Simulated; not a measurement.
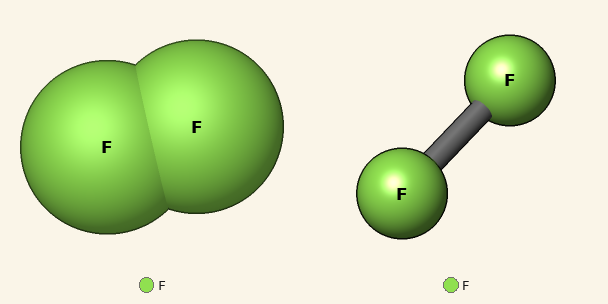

(Drawn from a calculation with the program.)

The same structure drawn twice, from different directions.

Q: Which formula does it have?

A: F2, 2 atoms: 2 fluorine.

Q: Which point group does it belong to?

A: D∞h.

Q: Count the bonded pairs by element.

A: 1 F–F. Sticks follow a distance rule.

Run time: the PBE0-D4/def2-TZVP relaxation behind this (2 atoms in its input) needed 0.7 s of wall time on 2 threads of Arm Neoverse V2. The host was shared, and the program was a development build.
